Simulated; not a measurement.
# EuGaP2: one candidate of a structure search, part 3 of 3

Where does this trial cell of EuGaP2 go when cell and atoms are let free?

DFT PBE, scalar-relativistic, plane waves, PAW. The steps go on from the part before.

**4. Relaxation on the finer mesh**

The end of the coarse run is made exact in the group found at a tolerance of 0.06 Å and reduced to its primitive cell.

File input.yaml:

```yaml
crystal:
  lattice:
    - [4.3177509863, 0.0, 0.0]
    - [0.0, 4.3177509863, 0.0]
    - [0.0, 0.0, 8.518070046]
  atoms:
    - { symbol: Eu, position: [0.5, 0.5, 0.5], spin: 7.43 }
    - { symbol: Ga, position: [0.0, 0.0, 0.5] }
    - { symbol: P, position: [0.0, 0.0, 0.2507672396] }
    - { symbol: P, position: [0.0, 0.0, 0.7492327604] }
basis:
  ecutwfc: 420
kpoints:
  mp_grid: { grid: [12, 12, 6] }
hamiltonian:
  xc: pbe
scf:
  occupations: { method: gaussian, width: 0.1 }
output:
  forces: true
  stress: true
  eigenvalues: true
  populations: true
magnetization:
  spin_polarized: true
relax:
  adjacent_minimum: "off"
  f_tol: 0.01
  max_steps: 80
  cell: { stress_tol: 0.05 }
```

Started as:

```sh
> dft run input.yaml --threads 1 --pin off --max-ram 2048MiB --backend cpu --events-out ev --progress --plain --runs-dir out
```

The log of the run:

```text
Warning: where an SCF of this run starts from atoms to list the orders of its open shells, Eu (site 0, from 0) starts with 6.32 μB on its 4f shell and 0.68 μB on its 5d shell, in the place of the 7.43 μB that the deck gives it: its open shells can hold no more by Hund's first rule. To start from spheres of the given moment, type scf.initial_density.shell_occupations: []
Warning: RAYON_NUM_THREADS=1 ignored (pool sized by the plan → 1); use --threads N
Eu: projections on atomic orbitals take those of the free atom [Kr 4d10] 4f7 5s2 5p6 5d0 6s2, of charge +0.00 (hamiltonian.pseudopotentials.projection_atoms); the dataset's partial waves leave at most 1.0e-3 of an orbital's norm unspanned inside its sphere
Engine: dft, aarch64-unknown-linux-gnu
Pseudopotentials: kind: paw
Pseudopotential: Eu, paw, valence charge 17, recommended cutoff 420 eV (normal), Eu.paw
Pseudopotential: Ga, paw, valence charge 13, recommended cutoff 420 eV (normal), Ga.paw
Pseudopotential: P, paw, valence charge 5, recommended cutoff 420 eV (normal), P.paw
Functional definition: PBE
  parameter kappa = 0.804
  parameter beta = 0.06672455060314922
  exchange = pbe_x(kappa = kappa, mu = beta*pi^2/3)
  correlation = pbe_c(beta = beta)
Crystal: 4 atoms, lattice volume = 158.802 Å³
Basis set: ecut = 420 eV, 3085 PW (Γ), exchange–correlation on 60×60×120 points (8 copies of the dense FFT grid, shifted against one another)
Bands: 29, of which v1, the nominal top of the filled ones, is band 20 counted from 1 (19 counted from 0)
Symmetry: 16 space group operations
Space group: P4/mmm (ITA 123), of the structure as read, at distance tolerance 5.4e-5 Å
Magnetic group: BNS 123.339 (UNI 999), of the structure as read, at distance tolerance 5.4e-5 Å
k-points: 112 of 864
Non-local potential: Eu, projectors of the file, l = 0: 3, l = 1: 2, l = 2: 2, l = 3: 3
Non-local potential: Ga, projectors of the file, l = 0: 2, l = 1: 2, l = 2: 3, l = 3: 1
Non-local potential: P, projectors of the file, l = 0: 2, l = 1: 2, l = 2: 2
PAW form: soft (Blöchl's): semilocal exchange-correlation on the pseudo side does not see the compensation charge
PAW one-centre angular grid: Eu, 590 points (default); XC on 64 Gauss nodes
PAW one-centre angular grid: Ga, 590 points (default); XC on 64 Gauss nodes
PAW one-centre angular grid: P, 110 points (default); XC on 64 Gauss nodes
Initial density: superposition of atomic densities (chi_scale 0.1, normalization cell)
Starting moments: Σ|m| = 7.43 μB on 1 of 4 sites
Initial wavefunctions: pseudopotential atomic-orbital guess
Functional: x = pbe(κ = 0.804, μ = 0.2195149727645171), c = pbe(β = 0.06672455060314922)
SCF iter   1: F=—  HF=-14059.530274 eV  |F-HF|=—  |Δ(HF+E_count)|=         —  Δρ=2.39e-2 (↑2.39e-2 ↓1.62e-2)  dr2=2.21e0  dr2_m=3.25e-1  M=6.522 μB ∫|m|=6.778 μB  β_m=0.30  ethr=3.10e-3  ⟨swp⟩=6.7  Hψ=31295  notcnv=0
Mixer restart at iter 1: flushing history
preconditioner: auto → none  [metal: Δε(μ)=0.002 eV  Ē_g=10.798 eV  σ=0.100 eV  W_gap=0.01  n_scr=28 (ndim 8)  ℏωp=17.4 eV  f_vac=0.200  D(μ)=11.10/eV (n_scr^D=116)  sad-step TF]
SCF iter   2: F=—  HF=-14059.428226 eV  |F-HF|=—  |Δ(HF+E_count)|=   1.02e-1  Δρ=1.70e-2 (↑1.70e-2 ↓1.19e-2)  dr2=1.29e0  dr2_m=1.62e-1  M=6.539 μB ∫|m|=6.827 μB  β_m=0.63  ethr=3.10e-3  ⟨swp⟩=2.7  Hψ=10872  notcnv=0  defer=194
SCF iter   3: F=—  HF=-14059.839108 eV  |F-HF|=—  |Δ(HF+E_count)|=   4.11e-1  Δρ=9.23e-3 (↑9.23e-3 ↓6.48e-3)  dr2=1.46e0  dr2_m=2.21e-2  M=6.595 μB ∫|m|=6.985 μB  β_m=0.48  ethr=3.10e-3  ⟨swp⟩=3.5  Hψ=13270  notcnv=0  defer=335
SCF iter   4: F=—  HF=-14059.602365 eV  |F-HF|=—  |Δ(HF+E_count)|=   2.37e-1  Δρ=6.64e-3 (↑6.64e-3 ↓2.03e-3)  dr2=1.87e-1  dr2_m=1.59e-2  M=6.654 μB ∫|m|=7.045 μB  β_m=0.50  ethr=3.10e-3  ⟨swp⟩=3.0  Hψ=12182  notcnv=0  defer=309
SCF iter   5: F=—  HF=-14059.715848 eV  |F-HF|=—  |Δ(HF+E_count)|=   1.13e-1  Δρ=1.70e-3 (↑1.27e-3 ↓1.70e-3)  dr2=2.20e-2  dr2_m=8.25e-4  M=6.622 μB ∫|m|=7.040 μB  β_m=0.49  ethr=4.67e-4  ⟨swp⟩=3.4  Hψ=14038  notcnv=0  defer=307
SCF iter   6: F=—  HF=-14059.750497 eV  |F-HF|=—  |Δ(HF+E_count)|=         —  Δρ=2.62e-3 (↑2.62e-3 ↓6.97e-4)  dr2=7.13e-3  dr2_m=3.07e-3  M=6.650 μB ∫|m|=7.126 μB  β_m=0.49  ethr=5.49e-5  ⟨swp⟩=2.2  Hψ=10703  notcnv=0  defer=303
Mixer restart at iter 6: flushing history
SCF iter   7: F=—  HF=-14059.773954 eV  |F-HF|=—  |Δ(HF+E_count)|=   2.35e-2  Δρ=1.29e-3 (↑1.29e-3 ↓5.96e-4)  dr2=1.18e-3  dr2_m=9.66e-4  M=6.655 μB ∫|m|=7.147 μB  β_m=0.69  ethr=1.78e-5  ⟨swp⟩=2.5  Hψ=12574  notcnv=0  defer=301
SCF iter   8: F=—  HF=-14059.789545 eV  |F-HF|=—  |Δ(HF+E_count)|=   1.56e-2  Δρ=2.53e-3 (↑2.53e-3 ↓3.75e-4)  dr2=9.81e-3  dr2_m=2.43e-3  M=6.672 μB ∫|m|=7.189 μB  β_m=0.28  ethr=2.95e-6  ⟨swp⟩=2.2  Hψ=12549  notcnv=0  defer=329  recentre
SCF iter   9: F=—  HF=-14059.796136 eV  |F-HF|=—  |Δ(HF+E_count)|=   6.59e-3  Δρ=6.91e-4 (↑6.91e-4 ↓4.05e-4)  dr2=3.79e-4  dr2_m=3.00e-4  M=6.667 μB ∫|m|=7.188 μB  β_m=0.43  ethr=2.95e-6  ⟨swp⟩=2.9  Hψ=13243  notcnv=0  defer=345
SCF iter  10: F=—  HF=-14059.807142 eV  |F-HF|=—  |Δ(HF+E_count)|=   1.10e-2  Δρ=1.06e-4 (↑1.06e-4 ↓8.02e-5)  dr2=2.47e-5  dr2_m=5.62e-6  M=6.686 μB ∫|m|=7.246 μB  β_m=0.59  ethr=9.47e-7  ⟨swp⟩=3.2  Hψ=17774  notcnv=0  defer=434
SCF iter  11: F=—  HF=-14059.808976 eV  |F-HF|=—  |Δ(HF+E_count)|=   1.83e-3  Δρ=1.01e-4 (↑1.01e-4 ↓2.78e-5)  dr2=1.73e-5  dr2_m=4.41e-6  M=6.685 μB ∫|m|=7.248 μB  β_m=0.54  ethr=6.19e-8  ⟨swp⟩=3.0  Hψ=12722  notcnv=0  defer=430
SCF iter  12: F=—  HF=-14059.808995 eV  |F-HF|=—  |Δ(HF+E_count)|=   1.91e-5  Δρ=2.24e-5 (↑1.81e-5 ↓2.24e-5)  dr2=6.85e-6  dr2_m=2.15e-7  M=6.685 μB ∫|m|=7.250 μB  β_m=0.45  ethr=4.33e-8  ⟨swp⟩=2.0  Hψ=11040  notcnv=0  defer=432
SCF iter  13: F=—  HF=-14059.808998 eV  |F-HF|=—  |Δ(HF+E_count)|=   2.86e-6  Δρ=1.58e-5 (↑1.58e-5 ↓1.07e-5)  dr2=2.96e-7  dr2_m=1.80e-7  M=6.685 μB ∫|m|=7.250 μB  β_m=0.60  ethr=1.71e-8  ⟨swp⟩=2.1  Hψ=8747  notcnv=0  defer=432
SCF iter  14: F=—  HF=-14059.808998 eV  |F-HF|=—  |Δ(HF+E_count)|=   8.61e-8  Δρ=8.94e-6 (↑8.94e-6 ↓6.89e-6)  dr2=1.06e-7  dr2_m=6.92e-8  M=6.684 μB ∫|m|=7.251 μB  β_m=0.75  ethr=7.41e-10  ⟨swp⟩=2.8  Hψ=11807  notcnv=0  defer=432
SCF iter  15: F=—  HF=-14059.808998 eV  |F-HF|=—  |Δ(HF+E_count)|=   2.98e-7  Δρ=5.25e-6 (↑5.25e-6 ↓3.73e-6)  dr2=2.90e-8  dr2_m=2.40e-8  M=6.684 μB ∫|m|=7.251 μB  β_m=0.87  ethr=2.66e-10  ⟨swp⟩=2.2  Hψ=11176  notcnv=0  defer=432
SCF iter  16: F=—  HF=-14059.808999 eV  |F-HF|=—  |Δ(HF+E_count)|=   6.88e-8  Δρ=3.44e-6 (↑3.44e-6 ↓1.30e-6)  dr2=2.02e-8  dr2_m=5.20e-9  M=6.684 μB ∫|m|=7.252 μB  β_m=0.75  ethr=7.26e-11  ⟨swp⟩=3.1  Hψ=12704  notcnv=0  defer=432
SCF iter  17: F=—  HF=-14059.808999 eV  |F-HF|=—  |Δ(HF+E_count)|=   8.21e-9  Δρ=1.38e-6 (↑1.38e-6 ↓6.95e-7)  dr2=2.43e-9  dr2_m=1.14e-9  M=6.683 μB ∫|m|=7.252 μB  β_m=0.88  ethr=5.06e-11  ⟨swp⟩=2.0  Hψ=10913  notcnv=0  defer=430
SCF iter  18: F=—  HF=-14059.808999 eV  |F-HF|=—  |Δ(HF+E_count)|=   1.03e-8  Δρ=8.29e-6 (↑8.29e-6 ↓6.65e-7)  dr2=1.41e-7  dr2_m=2.46e-8  M=6.684 μB ∫|m|=7.252 μB  β_m=0.70  ethr=6.07e-12  ⟨swp⟩=2.0  Hψ=10895  notcnv=0  defer=430
iter 19 did not close the SCF: its close was put off until two iterations running show no level that it waits for move by more than its bar (scf_convergence_deferred on its scf_iter line)
SCF iter  19: F=-14059.808999 eV  HF=-14059.808999 eV  |F-HF|=1.88e-9  |Δ(HF+E_count)|=   6.68e-9  Δρ=9.41e-7 (↑9.41e-7 ↓7.14e-8)  dr2=1.81e-9  dr2_m=3.20e-10  M=6.683 μB ∫|m|=7.252 μB  β_m=0.64  ethr=6.07e-12  ⟨swp⟩=9.9  Hψ=31721  notcnv=0
iter 20 did not close the SCF: its close was put off until two iterations running show no level that it waits for move by more than its bar (scf_convergence_deferred on its scf_iter line)
SCF iter  20: F=-14059.808999 eV  HF=-14059.808999 eV  |F-HF|=9.71e-10  |Δ(HF+E_count)|=  3.64e-11  Δρ=6.67e-7 (↑6.67e-7 ↓7.28e-8)  dr2=9.63e-10  dr2_m=1.59e-10  M=6.683 μB ∫|m|=7.252 μB  β_m=0.57  ethr=4.53e-12  ⟨swp⟩=1.2  Hψ=14062  notcnv=0
SCF iter  21: F=-14059.808999 eV  HF=-14059.808999 eV  |F-HF|=1.64e-11  |Δ(HF+E_count)|=  4.55e-11  Δρ=7.49e-8 (↑7.49e-8 ↓7.43e-9)  dr2=9.99e-12  dr2_m=2.13e-12  M=6.683 μB ∫|m|=7.252 μB  ethr=2.41e-12  ⟨swp⟩=1.1  Hψ=14072  notcnv=0
SCF 1 converged in 21 iterations: F = -14059.808999 eV  dr2 = 9.99e-12
relax step   1: F+E_penalty+E_count = -14059.80899854 eV  Δ(F+E_penalty+E_count) = +0.000e0 eV  max|allowed force component| = 3.659e-2 eV/Å  Δτ_max = 0.0000 Å  P = +0.015 GPa  Ω = 158.802 Å³  (21 SCF iters, dr2 threshold 1.00e-7 eV, accepted)
[... from here on, the SCF cycles and remarks between the steps are left out ...]
relax step   2: F+E_penalty+E_count = -14059.80930833 eV  Δ(F+E_penalty+E_count) = -3.098e-4 eV  max|allowed force component| = 3.284e-3 eV/Å  Δτ_max = 0.0064 Å  P = -0.015 GPa  Ω = 158.331 Å³  energy of the carried Pulay correction = +9.096e-5 eV  (10 SCF iters, dr2 threshold 8.37e-8 eV, accepted)
relax step   3: F+E_penalty+E_count = -14059.80985663 eV  Δ(F+E_penalty+E_count) = -5.483e-4 eV  max|allowed force component| = 2.668e-2 eV/Å  Δτ_max = 0.0151 Å  P = -0.043 GPa  Ω = 157.254 Å³  energy of the carried Pulay correction = +3.002e-4 eV  (13 SCF iters, dr2 threshold 6.50e-9 eV, accepted)
relax step   4: F+E_penalty+E_count = -14059.81135232 eV  Δ(F+E_penalty+E_count) = -1.496e-3 eV  max|allowed force component| = 4.670e-2 eV/Å  Δτ_max = 0.0480 Å  P = -0.049 GPa  Ω = 153.824 Å³  energy of the carried Pulay correction = +9.758e-4 eV  (11 SCF iters, dr2 threshold 7.71e-8 eV, accepted)
relax step   5: F+E_penalty+E_count = -14059.81202788 eV  Δ(F+E_penalty+E_count) = -6.756e-4 eV  max|allowed force component| = 6.641e-3 eV/Å  Δτ_max = 0.0428 Å  P = +0.017 GPa  Ω = 150.856 Å³  energy of the carried Pulay correction = +1.573e-3 eV  (12 SCF iters, dr2 threshold 1.37e-7 eV, accepted)
relax step   6: F+E_penalty+E_count = -14059.81182303 eV  Δ(F+E_penalty+E_count) = +2.049e-4 eV  max|allowed force component| = 2.063e-2 eV/Å  Δτ_max = 0.0250 Å  P = -0.025 GPa  Ω = 152.672 Å³  energy of the carried Pulay correction = +1.206e-3 eV  (17 SCF iters, accepted)
relax step   7: F+E_penalty+E_count = -14059.81185055 eV  Δ(F+E_penalty+E_count) = -2.752e-5 eV  max|allowed force component| = 8.474e-3 eV/Å  Δτ_max = 0.0005 Å  P = +0.011 GPa  Ω = 152.644 Å³  energy of the carried Pulay correction = +1.212e-3 eV  (9 SCF iters, dr2 threshold 2.66e-8 eV, accepted)
relax step   8: F+E_penalty+E_count = -14059.81073804 eV  Δ(F+E_penalty+E_count) = +1.113e-3 eV  max|allowed force component| = 8.436e-3 eV/Å  Δτ_max = 0.0000 Å  P = +0.008 GPa  Ω = 152.644 Å³  stress off target by 3.16e-2 GPa  SCF on the basis re-selected at this cell (its energy is not comparable with the rows above)  (11 SCF iters)
basis re-selected at this cell: Δ(F+E_penalty+E_count) = +1.113e-3 eV, ΔP = -0.003 GPa vs the last step (what re-selecting the basis moved, of the pressure what is left beyond the Pulay correction that the steps carried, after the strain that the cell walked since its last selection, with what the two solves' SCF thresholds leave and, on support functions, any second-order correction that the steps lacked; it is no measure of the basis error at this ecutwfc). This SCF's stress stands 3.16e-2 GPa from its target on what of the cell is left free (relax.cell.stress_tol is 5.00e-2 GPa) and its largest allowed force component is 8.44e-3 eV/Å (relax.f_tol is 1.00e-2 eV/Å): within both
SCF converged after 11 iterations
Magnetization: 6.6846 μB (23.3423 up, 16.6577 down)
Absolute magnetization: 7.2530 μB (∫|ρ↑−ρ↓|, with the PAW one-centre terms)
Spin contamination: 0.2136 ħ² per cell (⟨S²⟩ above its minimum at these occupations)
Per-site moments (μB) at R_I (Å): [(6.760122785529156, 1.2590625461203702), (0.003943374396516301, 0.8766417767251641), (-0.05568599540339684, 0.8766417767251641), (-0.05568599540339649, 0.8766417767251644)]
Free energy (F): -14059.810738 eV
Harris-Foulkes:  -14059.810738 eV  (|F-HF|=1.46e-11)
Internal energy: -14059.793001 eV  (E = F + TS)
E sigma→0 (E₀):  -14059.801869 eV
Entropy (-TS):   -0.017737 eV (-4.434 meV/atom)
Fermi energy:    3.171186 eV
--- Per-component energies (eV) ---
  E_band       = -274.789423
  E_kinetic    = 599.793851
  E_local      = -7239.510462  (includes V_loc(G=0)·N_el)
  E_nonlocal   = 961.628018
  E_hartree    = 3209.473904
  E_xc         = -366.198669
  E_vxc        = -377.818912  (∫ρ·V_xc dr)
  E_paw        = -9509.361190  (= ΣΔE_a)
  E_vpaw       = -637.829960  (= ΣTr[D̂ρ^β])
  E_aug_tail   = -0.000098  (compensation charges beyond the density's cutoff)
  E_ewald      = -1715.618356
  E_smearing   = -0.017737  (= −TS)
  E_closure    = 0.000000  (closes the sum)
  Σ components = -14059.810738   (vs F -14059.810738, Δ=0.00e0)
--- Forces (eV/Å), atoms counted from 1 ---
  atom   1  Eu    -0.00000000     0.00000000     0.00000000
  atom   2  Ga     0.00000000     0.00000000     0.00000000
  atom   3  P      0.00000000     0.00000000    -0.00843610
  atom   4  P      0.00000000     0.00000000     0.00843610
  max |Σ_I F_I| component: 1.73e-18 eV/Å
--- Stress (GPa, compression-positive) ---
       -0.004090       0.000000       0.000000
        0.000000      -0.004090       0.000000
        0.000000       0.000000       0.031606
  P = ⅓ Tr σ = 0.0078 GPa (0.078 kbar)
--- Band table (eV; the first three rows and the last of 224) ---
  k-point 0 ↑: bands = ["-38.2587", "-16.9883", "-16.9883", "-16.9695", "-11.6661", "-11.3407", "-11.3161", "-11.2845", "-11.2845", "-6.9612", "-6.0221", "-1.8965", "1.8062", "2.2075", "2.2075", "2.8492", "2.8874", "2.8874", "2.9397", "2.9725", "3.1499", "3.1499", "3.2849", "3.2849", "3.7842", "4.6402", "5.5490", "6.2297", "7.2448"]
[... 3 lines left out ...]
--- Relaxed structure (7 steps of the walk, 7 accepted, 1 SCFs on fresh bases) ---
  F+E_penalty+E_count = -14059.81073804 eV   max|allowed force component| = 8.436e-3 eV/Å   (the final SCF, on the basis selected at the relaxed cell)
  cell:  # Å, volume = 152.6441 Å³
    - [4.316565645089522, -4.7987630073965766e-36, 0.0]
    - [-4.7987630073965766e-36, 4.316565645089522, 0.0]
    - [0.0, 0.0, 8.192253348518937]
  atoms:
    - { symbol: Eu, position: [0.5, 0.5, 0.5] }
    - { symbol: Ga, position: [-6.37057762166425e-36, 3.430311027049981e-37, 0.5] }
    - { symbol: P, position: [-9.811778524990581e-36, -3.3214122642864893e-37, 0.24058514848242493] }
    - { symbol: P, position: [-1.0312712833702642e-35, -6.806172672718216e-37, 0.7594148515175752] }
--- Löwdin populations: 4 sites ---
  site symbol       q [e]    m [muB]
     0     Eu     16.3070     6.9406
     1     Ga     13.3529     0.0429
     2      P      5.0928    -0.1526
     3      P      5.0928    -0.1526
  spilling = 0.003861 (of n_electrons = 40.000000)
```

Run time: 14 min. Hardware: 1 thread of Arm Neoverse V1, shared host; peak memory 0.95 GiB.

The steps of the relaxation:

```csv
step,energy from step 1 (eV/cell),largest force component (eV/Å),pressure (GPa),volume (Å³)
1,0.0000,0.0366,0.02,158.80
2,-0.0003,0.0033,-0.01,158.33
3,-0.0009,0.0267,-0.04,157.25
4,-0.0024,0.0467,-0.05,153.82
5,-0.0030,0.0066,0.02,150.86
6,-0.0028,0.0206,-0.02,152.67
7,-0.0029,0.0085,0.01,152.64
8,-0.0017,0.0084,0.01,152.64
```

Step 1 is the start. Step 8 repeats the geometry before it on a plane-wave basis chosen anew for that cell, so its energy need not be comparable with the rows above.

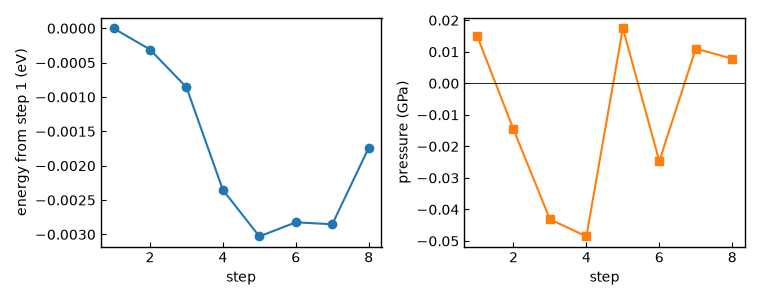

Energy and pressure along the relaxation.

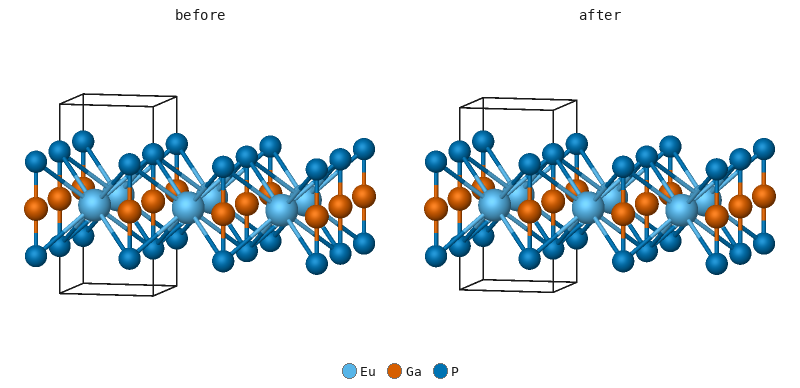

The structure before (left) and after (right) the relaxation, drawn at the same scale.

|  | before | after | change |
| --- | --- | --- | --- |
| a (Å) | 4.318 | 4.317 | 0.0 % |
| b (Å) | 4.318 | 4.317 | 0.0 % |
| c (Å) | 8.518 | 8.192 | -3.8 % |
| volume (Å³/atom) | 39.70 | 38.16 | -3.9 % |
| shortest distance (Å) | 2.123 | 2.125 | +0.1 % |
| space group (0.01 Å) | P4/mmm | P4/mmm | same |

The run keeps the 16 symmetry operations of the start, so it could not have lowered the symmetry.

By site:

| atom | moment in the atom's sphere (μB) | Löwdin electrons |
| --- | --- | --- |
| Eu1 | 6.76 | 16.31 |
| Ga2 | 0.00 | 13.35 |
| P3 | -0.06 | 5.09 |
| P4 | -0.06 | 5.09 |

The Löwdin counts miss 0.15 of the 40 electrons, which the atomic orbitals do not span, so they are no charges.

**5. What came out**

The summary covers parts 1 to 3. Changes of volume or cell count from the first structure of part 1.

| quantity | value |
| --- | --- |
| symmetry at the end (tolerance 0.05 Å) | space group P4/mmm (No. 123) |
| conventional cell | a = 4.317 Å, b = 4.317 Å, c = 8.192 Å, α = 90.00°, β = 90.00°, γ = 90.00° |
| volume | 38.16 Å³/atom |
| energy over the elements, black P | +0.26 eV/atom |
| gap on the mesh | none (metal) |
| total moment | 6.68 μB/cell |

The space group P4/mmm (No. 123) is kept, and the volume per atom grows by 78.9 % from the first guess. With a positive formation energy it can't be a ground state. No finished test with a distortion of lower symmetry is shown, so the end may be a saddle point. Spin-orbit coupling is left out for Eu. The open f shell has no Hubbard U here, which places its levels poorly. Other magnetic orders were not searched.
